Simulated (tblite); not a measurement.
# SnCl5 (charge −1): nudged elastic band

- system: SnCl5, charge −1
- method: GFN2-xTB climbing-image nudged elastic band, gas phase (tblite 0.8.0)

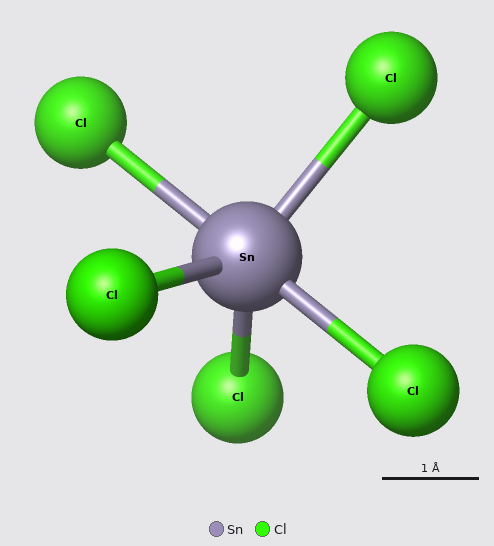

Fig. 1: The structure as given in the input (ball-and-stick view, seen at a tilt). Sticks mark near contacts.

## Summary

```tsv
quantity	value
outcome	converged
forward barrier	0.045 eV
hardware	1 CPU thread, shared host
peak memory	0.18 GiB
```

## Input file
```
{"job": {"xc": "GFN2-xTB", "basis": "xTB", "kind": "neb"}, "charge": -1, "multiplicity": 1}
Sn     0.000336     0.000134    -0.003680
Cl    -0.026603     0.001144     2.455032
Cl     0.026437    -0.002175    -2.462186
Cl     2.416974     0.013027     0.022420
Cl    -1.215806     2.088458    -0.018069
Cl    -1.198226    -2.098608    -0.015092
```

The first line tells a small driver script what to run in tblite; the rest is the geometry in Å.

Run as:
```bash
OMP_NUM_THREADS=1 python <driver script> task.json out
```

## Log
```
image   E - E0 / eV
  0       0.0000
  1       0.0140
  2       0.0355
  3       0.0446
  4       0.0355
  5       0.0140
  6       0.0000
```

The tblite run behind this (6 atoms in its input) took 0.48 s of wall time on one thread of Arm Neoverse V2. The machine was shared with other jobs, which can slow a run.
